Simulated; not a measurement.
**Geometry relaxation of Mn3Cu (part 1 of 2)**

- system: Mn3Cu (Pm-3m, 4 atoms in the cell)
- method: DFT PBE, scalar-relativistic, plane waves, PAW, spin-polarised

The structure was built on a prototype by a generator; it need not be a known phase. Figures and captions count atoms from 1; the log counts them from 0 in places.

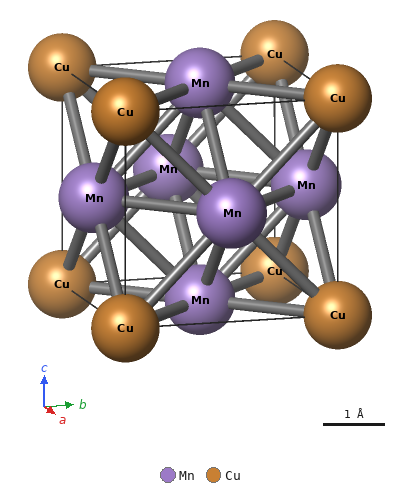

*The starting structure (ball-and-stick view of the cell of the calculation, seen slightly off an axis). An atom can appear more than once, as a periodic image.*

Near neighbours in the periodic cell (some may lie outside the picture): Mn has 4 Cu at 2.58 Å and 8 Mn at 2.58 Å; Cu has 12 Mn at 2.58 Å.

Results in brief:

| quantity | value |
| --- | --- |
| outcome | converged |
| space group (tolerance 0.01 Å) | Pm-3m (221) |
| electrons treated | 64 |
| free energy | −18320.6319 eV |
| Fermi energy | 19.574 eV |
| gap on the k-point mesh | none (metallic) |
| net moment of the cell | 1.86 μB |
| integrated absolute moment | 1.94 μB |
| pressure | 0.31 GPa |
| final volume | 44.12 Å³ |
| largest force (length of the vector) at the end | under 0.001 eV/Å |
| final cell | a = 3.534 Å, b = 3.534 Å, c = 3.534 Å, α = 90.00°, β = 90.00°, γ = 90.00° |
| hardware | 1 thread of Intel Xeon @ 2.50GHz (Skylake/Cascade Lake), 32 GiB of memory available, shared host |
| wall time | 42 s |
| peak memory | 0.47 GiB |

Notes:

The electronic state found may not be the lowest one. Warnings of the run: another magnetic order may lie lower.

The input:
```yaml
crystal:
  lattice:
    - [3.6444699996, 0.0, 0.0]
    - [0.0, 3.6444699996, 0.0]
    - [0.0, 0.0, 3.6444699996]
  atoms:
    - { symbol: Mn, position: [0.0, 0.5, 0.5], spin: 1.03 }
    - { symbol: Mn, position: [0.5, 0.0, 0.5], spin: 1.03 }
    - { symbol: Mn, position: [0.5, 0.5, 0.0], spin: 1.03 }
    - { symbol: Cu, position: [0.0, 0.0, 0.0] }
basis:
  ecutwfc: 420
kpoints:
  mp_grid: { grid: [6, 6, 6] }
hamiltonian:
  xc: pbe
scf:
  occupations: { method: gaussian, width: 0.1 }
output:
  forces: true
  stress: true
  eigenvalues: true
  populations: true
magnetization:
  spin_polarized: true
relax:
  adjacent_minimum: "off"
  f_tol: 0.05
  max_steps: 80
  cell: { stress_tol: 0.5 }
```

Launch command:
```bash
dft run input.yaml --threads 1 --pin off --max-ram 2560MiB --backend cpu --events-out ev --progress --plain --runs-dir out
```

The program's output:
```
Engine: dft, x86_64-unknown-linux-gnu
Pseudopotentials: kind: paw
Pseudopotential: Mn, paw, valence charge 15, recommended cutoff 420 eV (normal), Mn.paw
Pseudopotential: Cu, paw, valence charge 19, recommended cutoff 420 eV (normal), Cu.paw
Functional definition: PBE
  parameter kappa = 0.804
  parameter beta = 0.06672455060314922
  exchange = pbe_x(kappa = kappa, mu = beta*pi^2/3)
  correlation = pbe_c(beta = beta)
Crystal: 4 atoms, lattice volume = 48.406 Å³
Basis set: ecut = 420 eV, 949 PW (Γ), exchange–correlation on 50×50×50 points (8 copies of the dense FFT grid, shifted against one another)
Bands: 41, of which v1, the nominal top of the filled ones, is band 32 counted from 1 (31 counted from 0)
Symmetry: 48 space group operations
Space group: Pm-3m (ITA 221), of the structure as read, at distance tolerance 3.6e-5 Å
Magnetic group: BNS 221.92 (UNI 1594), of the structure as read, at distance tolerance 3.6e-5 Å
k-points: 20 of 216
Non-local potential: Mn, projectors of the file, l = 0: 3, l = 1: 2, l = 2: 3, l = 3: 1
Non-local potential: Cu, projectors of the file, l = 0: 3, l = 1: 2, l = 2: 3, l = 3: 1
PAW form: soft (Blöchl's): semilocal exchange-correlation on the pseudo side does not see the compensation charge
PAW one-centre angular grid: Mn, 590 points (default); XC on 64 Gauss nodes
PAW one-centre angular grid: Cu, 590 points (default); XC on 64 Gauss nodes
Initial density: superposition of atomic densities (chi_scale 0.1, normalization cell)
Starting moments: Σ|m| = 3.09 μB on 3 of 4 sites
Initial wavefunctions: pseudopotential atomic-orbital guess
Functional: x = pbe(κ = 0.804, μ = 0.2195149727645171), c = pbe(β = 0.06672455060314922)
SCF iter   1: F=—  HF=-18323.326473 eV  |F-HF|=—  |Δ(HF+E_count)|=         —  Δρ=2.15e-1 (↑2.15e-1 ↓1.97e-1)  dr2=6.36e1  dr2_m=1.23e-1  M=2.555 μB ∫|m|=2.923 μB  β_m=0.30  ethr=3.10e-3  ⟨swp⟩=4.2  Hψ=4888  notcnv=0
Mixer restart at iter 1: flushing history
preconditioner: auto → Kerker (q_TF=auto, 2.858 Å⁻¹)  [metal: Δε(μ)=0.023 eV  Ē_g=4.981 eV  σ=0.100 eV  W_gap=0.13  n_scr=18 (ndim 8)  ℏωp=30.2 eV  f_vac=0.000  D(μ)=6.57/eV (n_scr^D=92)]
spin=Collinear: Kerker preconditioning applied to the charge; magnetization (m = ρ↑ − ρ↓) channel mixes plain (no charge-response kernel on spin).
SCF iter   2: F=—  HF=-18323.144041 eV  |F-HF|=—  |Δ(HF+E_count)|=   1.82e-1  Δρ=9.43e-2 (↑9.43e-2 ↓8.79e-2)  dr2=8.20e0  dr2_m=4.40e-2  M=2.720 μB ∫|m|=2.804 μB  β_m=0.26  ethr=3.10e-3  ⟨swp⟩=3.5  Hψ=4486  notcnv=0  defer=46
SCF iter   3: F=—  HF=-18319.911408 eV  |F-HF|=—  |Δ(HF+E_count)|=    3.23e0  Δρ=2.54e-2 (↑2.17e-2 ↓2.54e-2)  dr2=7.64e-1  dr2_m=2.95e-2  M=2.650 μB ∫|m|=2.779 μB  β_m=0.38  ethr=3.10e-3  ⟨swp⟩=3.0  Hψ=3736  notcnv=0  defer=50
SCF iter   4: F=—  HF=-18320.069276 eV  |F-HF|=—  |Δ(HF+E_count)|=   1.58e-1  Δρ=3.62e-2 (↑3.62e-2 ↓3.15e-2)  dr2=2.41e0  dr2_m=1.82e-2  M=2.633 μB ∫|m|=2.843 μB  β_m=0.58  ethr=1.19e-3  ⟨swp⟩=2.8  Hψ=3640  notcnv=0  defer=52
SCF iter   5: F=—  HF=-18320.404312 eV  |F-HF|=—  |Δ(HF+E_count)|=   3.35e-1  Δρ=1.69e-2 (↑1.69e-2 ↓1.12e-2)  dr2=1.61e-1  dr2_m=6.13e-3  M=2.689 μB ∫|m|=2.823 μB  β_m=0.58  ethr=1.19e-3  ⟨swp⟩=3.0  Hψ=2798  notcnv=0  defer=50
SCF iter   6: F=—  HF=-18320.383406 eV  |F-HF|=—  |Δ(HF+E_count)|=         —  Δρ=1.03e-2 (↑1.03e-2 ↓5.99e-3)  dr2=6.14e-2  dr2_m=4.88e-3  M=2.748 μB ∫|m|=2.895 μB  β_m=0.58  ethr=2.52e-4  ⟨swp⟩=3.1  Hψ=2880  notcnv=0  defer=49
Mixer restart at iter 6: flushing history
SCF iter   7: F=—  HF=-18320.410790 eV  |F-HF|=—  |Δ(HF+E_count)|=   2.74e-2  Δρ=2.90e-3 (↑2.90e-3 ↓1.82e-3)  dr2=7.81e-3  dr2_m=9.68e-4  M=2.740 μB ∫|m|=2.892 μB  β_m=0.72  ethr=9.59e-5  ⟨swp⟩=2.0  Hψ=3190  notcnv=0  defer=49
SCF iter   8: F=—  HF=-18320.417390 eV  |F-HF|=—  |Δ(HF+E_count)|=   6.60e-3  Δρ=8.38e-3 (↑8.38e-3 ↓6.75e-3)  dr2=6.18e-2  dr2_m=1.57e-3  M=2.778 μB ∫|m|=2.933 μB  β_m=0.49  ethr=1.22e-5  ⟨swp⟩=2.0  Hψ=3228  notcnv=0  defer=49  recentre
SCF iter   9: F=—  HF=-18320.412776 eV  |F-HF|=—  |Δ(HF+E_count)|=   4.61e-3  Δρ=1.86e-3 (↑1.86e-3 ↓6.62e-4)  dr2=1.19e-3  dr2_m=5.18e-4  M=2.772 μB ∫|m|=2.931 μB  β_m=0.57  ethr=1.22e-5  ⟨swp⟩=2.0  Hψ=3501  notcnv=0  defer=49
SCF iter  10: F=—  HF=-18320.411443 eV  |F-HF|=—  |Δ(HF+E_count)|=   1.33e-3  Δρ=7.92e-4 (↑7.92e-4 ↓6.28e-4)  dr2=4.44e-4  dr2_m=8.58e-5  M=2.775 μB ∫|m|=2.937 μB  β_m=0.69  ethr=1.85e-6  ⟨swp⟩=2.3  Hψ=2549  notcnv=0  defer=49
SCF iter  11: F=—  HF=-18320.411869 eV  |F-HF|=—  |Δ(HF+E_count)|=   4.25e-4  Δρ=6.08e-4 (↑6.08e-4 ↓3.00e-4)  dr2=1.23e-4  dr2_m=4.83e-5  M=2.776 μB ∫|m|=2.940 μB  β_m=0.84  ethr=6.94e-7  ⟨swp⟩=2.0  Hψ=2920  notcnv=0  defer=49
SCF iter  12: F=—  HF=-18320.411915 eV  |F-HF|=—  |Δ(HF+E_count)|=   4.62e-5  Δρ=1.99e-4 (↑1.99e-4 ↓1.51e-4)  dr2=1.59e-5  dr2_m=7.88e-6  M=2.777 μB ∫|m|=2.942 μB  β_m=0.92  ethr=1.92e-7  ⟨swp⟩=2.2  Hψ=2480  notcnv=0  defer=49
SCF iter  13: F=—  HF=-18320.411918 eV  |F-HF|=—  |Δ(HF+E_count)|=   2.98e-6  Δρ=1.18e-4 (↑1.18e-4 ↓7.18e-5)  dr2=8.36e-6  dr2_m=1.62e-6  M=2.779 μB ∫|m|=2.945 μB  β_m=0.96  ethr=2.48e-8  ⟨swp⟩=2.0  Hψ=2499  notcnv=0  defer=49
SCF iter  14: F=—  HF=-18320.733046 eV  |F-HF|=—  |Δ(HF+E_count)|=         —  Δρ=7.12e-2 (↑7.12e-2 ↓6.08e-2)  dr2=5.75e-2  dr2_m=1.90e0  M=4.920 μB ∫|m|=5.092 μB  β_m=1.00  ethr=1.31e-8  ⟨swp⟩=2.0  Hψ=2244  notcnv=0  defer=49
Mixer restart at iter 14: flushing history
SCF iter  15: F=—  HF=-18320.556935 eV  |F-HF|=—  |Δ(HF+E_count)|=   1.76e-1  Δρ=5.79e-2 (↑5.79e-2 ↓4.14e-2)  dr2=1.07e-1  dr2_m=1.08e0  M=3.176 μB ∫|m|=3.450 μB  β_m=0.96  ethr=7.81e-5  ⟨swp⟩=2.5  Hψ=2988  notcnv=0  defer=49
SCF iter  16: F=—  HF=-18320.451116 eV  |F-HF|=—  |Δ(HF+E_count)|=   1.06e-1  Δρ=1.65e-2 (↑5.58e-3 ↓1.65e-2)  dr2=1.19e-1  dr2_m=2.21e-2  M=3.042 μB ∫|m|=3.269 μB  β_m=0.98  ethr=7.81e-5  ⟨swp⟩=2.9  Hψ=3577  notcnv=0  defer=50
SCF iter  17: F=—  HF=-18320.498985 eV  |F-HF|=—  |Δ(HF+E_count)|=   4.79e-2  Δρ=2.47e-2 (↑2.47e-2 ↓4.96e-3)  dr2=2.24e-1  dr2_m=5.84e-2  M=2.759 μB ∫|m|=2.950 μB  β_m=0.79  ethr=7.81e-5  ⟨swp⟩=3.0  Hψ=3706  notcnv=0  defer=49
SCF iter  18: F=—  HF=-18320.413228 eV  |F-HF|=—  |Δ(HF+E_count)|=   8.58e-2  Δρ=4.37e-3 (↑4.37e-3 ↓2.54e-3)  dr2=5.79e-3  dr2_m=3.29e-3  M=2.801 μB ∫|m|=2.983 μB  β_m=0.81  ethr=7.81e-5  ⟨swp⟩=2.5  Hψ=3282  notcnv=0  defer=49
SCF iter  19: F=—  HF=-18320.412123 eV  |F-HF|=—  |Δ(HF+E_count)|=   1.11e-3  Δρ=2.01e-3 (↑2.01e-3 ↓1.47e-3)  dr2=1.65e-3  dr2_m=5.28e-4  M=2.803 μB ∫|m|=2.979 μB  β_m=0.82  ethr=9.05e-6  ⟨swp⟩=2.0  Hψ=3171  notcnv=0  defer=49
SCF iter  20: F=—  HF=-18320.411905 eV  |F-HF|=—  |Δ(HF+E_count)|=   2.18e-4  Δρ=7.41e-4 (↑7.41e-4 ↓5.93e-4)  dr2=8.83e-5  dr2_m=1.53e-4  M=2.779 μB ∫|m|=2.944 μB  β_m=0.91  ethr=2.58e-6  ⟨swp⟩=2.1  Hψ=2786  notcnv=0  defer=49
SCF iter  21: F=—  HF=-18320.411935 eV  |F-HF|=—  |Δ(HF+E_count)|=   2.98e-5  Δρ=4.13e-4 (↑4.13e-4 ↓2.50e-4)  dr2=1.18e-4  dr2_m=1.52e-5  M=2.781 μB ∫|m|=2.947 μB  β_m=0.96  ethr=1.38e-7  ⟨swp⟩=2.1  Hψ=2535  notcnv=0  defer=49
SCF iter  22: F=—  HF=-18320.411917 eV  |F-HF|=—  |Δ(HF+E_count)|=   1.73e-5  Δρ=7.61e-5 (↑7.61e-5 ↓3.36e-5)  dr2=7.93e-7  dr2_m=1.19e-6  M=2.780 μB ∫|m|=2.946 μB  β_m=0.98  ethr=1.38e-7  ⟨swp⟩=2.1  Hψ=2307  notcnv=0  defer=49
SCF iter  23: F=—  HF=-18320.411918 eV  |F-HF|=—  |Δ(HF+E_count)|=         —  Δρ=4.38e-5 (↑4.38e-5 ↓3.72e-5)  dr2=1.92e-6  dr2_m=1.37e-7  M=2.780 μB ∫|m|=2.946 μB  ethr=1.24e-9  ⟨swp⟩=2.0  Hψ=2927  notcnv=0  defer=49
Mixer restart at iter 23: flushing history
SCF iter  24: F=—  HF=-18320.411918 eV  |F-HF|=—  |Δ(HF+E_count)|=         —  Δρ=5.57e-5 (↑5.57e-5 ↓2.04e-5)  dr2=1.53e-6  dr2_m=2.32e-7  M=2.780 μB ∫|m|=2.946 μB  β_m=0.98  ethr=1.31e-8  ⟨swp⟩=3.4  Hψ=2912  notcnv=0  defer=44
SCF iter  25: F=—  HF=-18320.411918 eV  |F-HF|=—  |Δ(HF+E_count)|=   4.19e-7  Δρ=5.19e-5 (↑5.19e-5 ↓3.55e-5)  dr2=1.80e-6  dr2_m=7.47e-8  M=2.780 μB ∫|m|=2.945 μB  β_m=0.73  ethr=2.40e-9  ⟨swp⟩=2.0  Hψ=3127  notcnv=0  defer=44
SCF iter  26: F=—  HF=-18320.411918 eV  |F-HF|=—  |Δ(HF+E_count)|=   7.33e-7  Δρ=1.57e-5 (↑1.57e-5 ↓1.10e-5)  dr2=2.04e-7  dr2_m=1.80e-8  M=2.780 μB ∫|m|=2.946 μB  β_m=0.69  ethr=2.40e-9  ⟨swp⟩=2.0  Hψ=2920  notcnv=0  defer=44
SCF iter  27: F=—  HF=-18320.411918 eV  |F-HF|=—  |Δ(HF+E_count)|=   4.17e-8  Δρ=1.10e-5 (↑1.10e-5 ↓6.76e-6)  dr2=7.36e-8  dr2_m=7.95e-9  M=2.780 μB ∫|m|=2.946 μB  β_m=0.63  ethr=3.18e-10  ⟨swp⟩=2.0  Hψ=2802  notcnv=0  defer=44
SCF iter  28: F=—  HF=-18320.411918 eV  |F-HF|=—  |Δ(HF+E_count)|=   9.47e-9  Δρ=9.96e-6 (↑9.96e-6 ↓8.27e-6)  dr2=1.11e-7  dr2_m=8.17e-10  M=2.780 μB ∫|m|=2.946 μB  β_m=0.82  ethr=1.15e-10  ⟨swp⟩=2.2  Hψ=2081  notcnv=0  defer=44
SCF iter  29: F=-18320.411918 eV  HF=-18320.411918 eV  |F-HF|=8.81e-9  |Δ(HF+E_count)|=   1.05e-8  Δρ=2.70e-6 (↑2.70e-6 ↓1.77e-6)  dr2=7.09e-9  dr2_m=1.99e-10  M=2.780 μB ∫|m|=2.946 μB  ethr=1.15e-10  ⟨swp⟩=6.3  Hψ=5724  notcnv=0
SCF 1 converged in 29 iterations: F = -18320.411918 eV  dr2 = 7.09e-9
  greatest PAW one-centre occupation: 1.000 electrons in one spin orbital (limit 2), on the Cu atom at site 3 (counted from 0), in its partial waves of l = 0
relax step   1: F+E_penalty+E_count = -18320.41191763 eV  Δ(F+E_penalty+E_count) = +0.000e0 eV  max|allowed force component| = 7.133e-29 eV/Å  Δτ_max = 0.0000 Å  P = -15.781 GPa  Ω = 48.406 Å³  (29 SCF iters, dr2 threshold 1.00e-7 eV, accepted)
Crystal: 4 atoms, lattice volume = 45.470 Å³
Basis set: ecut = 420 eV, 895 PW (Γ), exchange–correlation on 50×50×50 points (8 copies of the dense FFT grid, shifted against one another)
Initial density: handed on by an earlier stage of this run
Starting moments: Σ|m| = 3.09 μB on 3 of 4 sites; this step starts from the density that it was given
Initial wavefunctions: those handed on with the density
iter 1 solved again at ethr=3.77e-4 eV; its pass at ethr=3.10e-3 eV (dr2=2.41e-1 eV) is discarded
SCF iter   1: F=—  HF=-18320.662346 eV  |F-HF|=—  |Δ(HF+E_count)|=         —  Δρ=2.26e-2 (↑2.26e-2 ↓1.37e-2)  dr2=2.44e-1  dr2_m=6.83e-2  M=2.420 μB ∫|m|=2.555 μB  β_m=0.30  ethr=3.77e-4  ⟨swp⟩=1.0  Hψ=7042  notcnv=0
preconditioner: auto → Kerker (q_TF=auto, 2.888 Å⁻¹)  [metal: Δε(μ)=0.010 eV  Ē_g=5.304 eV  σ=0.100 eV  W_gap=0.06  n_scr=18 (ndim 8)  ℏωp=31.2 eV  f_vac=0.000  D(μ)=7.54/eV (n_scr^D=122)]
spin=Collinear: Kerker preconditioning applied to the charge; magnetization (m = ρ↑ − ρ↓) channel mixes plain (no charge-response kernel on spin).
SCF iter   2: F=—  HF=-18320.611094 eV  |F-HF|=—  |Δ(HF+E_count)|=   5.13e-2  Δρ=1.03e-2 (↑1.03e-2 ↓5.93e-3)  dr2=2.49e-2  dr2_m=2.34e-2  M=2.470 μB ∫|m|=2.600 μB  β_m=0.37  ethr=3.77e-4  ⟨swp⟩=2.0  Hψ=2587  notcnv=0
SCF iter   3: F=—  HF=-18320.605464 eV  |F-HF|=—  |Δ(HF+E_count)|=   5.63e-3  Δρ=5.53e-3 (↑5.09e-3 ↓5.53e-3)  dr2=2.66e-2  dr2_m=6.69e-3  M=2.473 μB ∫|m|=2.600 μB  β_m=0.42  ethr=3.89e-5  ⟨swp⟩=2.0  Hψ=2718  notcnv=0
SCF iter   4: F=—  HF=-18320.608020 eV  |F-HF|=—  |Δ(HF+E_count)|=   2.56e-3  Δρ=2.52e-3 (↑1.95e-3 ↓2.52e-3)  dr2=3.15e-3  dr2_m=1.55e-3  M=2.461 μB ∫|m|=2.585 μB  β_m=0.57  ethr=3.89e-5  ⟨swp⟩=2.0  Hψ=2507  notcnv=0  defer=8
SCF iter   5: F=—  HF=-18320.610279 eV  |F-HF|=—  |Δ(HF+E_count)|=   2.26e-3  Δρ=1.60e-3 (↑1.60e-3 ↓1.46e-3)  dr2=1.96e-3  dr2_m=6.58e-5  M=2.445 μB ∫|m|=2.566 μB  β_m=0.79  ethr=4.92e-6  ⟨swp⟩=2.0  Hψ=2330  notcnv=0  defer=38
SCF iter   6: F=—  HF=-18320.610848 eV  |F-HF|=—  |Δ(HF+E_count)|=   5.68e-4  Δρ=1.43e-3 (↑1.43e-3 ↓6.36e-4)  dr2=8.91e-4  dr2_m=2.25e-4  M=2.424 μB ∫|m|=2.543 μB  β_m=0.84  ethr=3.07e-6  ⟨swp⟩=2.0  Hψ=2133  notcnv=0  defer=38
SCF iter   7: F=—  HF=-18320.610665 eV  |F-HF|=—  |Δ(HF+E_count)|=   1.83e-4  Δρ=2.09e-4 (↑2.09e-4 ↓1.91e-4)  dr2=1.29e-5  dr2_m=9.64e-6  M=2.420 μB ∫|m|=2.538 μB  β_m=0.92  ethr=1.39e-6  ⟨swp⟩=2.1  Hψ=2237  notcnv=0  defer=33
SCF iter   8: F=—  HF=-18320.610679 eV  |F-HF|=—  |Δ(HF+E_count)|=   1.45e-5  Δρ=2.61e-4 (↑2.61e-4 ↓9.85e-5)  dr2=1.04e-5  dr2_m=1.20e-5  M=2.415 μB ∫|m|=2.533 μB  β_m=0.96  ethr=2.01e-8  ⟨swp⟩=2.1  Hψ=2518  notcnv=0  defer=32
SCF iter   9: F=—  HF=-18320.610680 eV  |F-HF|=—  |Δ(HF+E_count)|=   9.92e-8  Δρ=1.24e-4 (↑1.24e-4 ↓4.83e-5)  dr2=5.69e-6  dr2_m=2.26e-6  M=2.411 μB ∫|m|=2.528 μB  β_m=0.98  ethr=1.63e-8  ⟨swp⟩=2.1  Hψ=2216  notcnv=0  defer=32
SCF iter  10: F=—  HF=-18320.610680 eV  |F-HF|=—  |Δ(HF+E_count)|=   1.57e-8  Δρ=2.88e-5 (↑2.88e-5 ↓2.14e-5)  dr2=9.89e-7  dr2_m=5.12e-8  M=2.409 μB ∫|m|=2.526 μB  β_m=0.99  ethr=8.90e-9  ⟨swp⟩=1.7  Hψ=1923  notcnv=0  defer=32
SCF iter  11: F=—  HF=-18320.610679 eV  |F-HF|=—  |Δ(HF+E_count)|=   8.66e-8  Δρ=1.05e-5 (↑1.05e-5 ↓9.69e-6)  dr2=1.33e-7  dr2_m=7.03e-9  M=2.408 μB ∫|m|=2.526 μB  β_m=1.00  ethr=1.55e-9  ⟨swp⟩=2.0  Hψ=2204  notcnv=0  defer=32
SCF iter  12: F=-18320.610679 eV  HF=-18320.610679 eV  |F-HF|=9.57e-8  |Δ(HF+E_count)|=   1.43e-8  Δρ=8.51e-6 (↑8.51e-6 ↓7.36e-6)  dr2=9.00e-8  dr2_m=5.00e-10  M=2.408 μB ∫|m|=2.525 μB  ethr=2.07e-10  ⟨swp⟩=5.1  Hψ=5733  notcnv=0
SCF 2 converged in 12 iterations: F = -18320.610679 eV  dr2 = 9.00e-8
relax step   2: F+E_penalty+E_count = -18320.61067937 eV  Δ(F+E_penalty+E_count) = -1.988e-1 eV  max|allowed force component| = 9.861e-30 eV/Å  Δτ_max = 0.0000 Å  P = -5.283 GPa  Ω = 45.470 Å³  energy of the carried Pulay correction = +1.014e-3 eV  (12 SCF iters, dr2 threshold 4.00e-7 eV, accepted)
Crystal: 4 atoms, lattice volume = 44.124 Å³
Basis set: ecut = 420 eV, 847 PW (Γ), exchange–correlation on 50×50×50 points (8 copies of the dense FFT grid, shifted against one another)
iter 1 solved again at ethr=9.30e-5 eV; its pass at ethr=3.10e-3 eV (dr2=5.96e-2 eV) is discarded
```
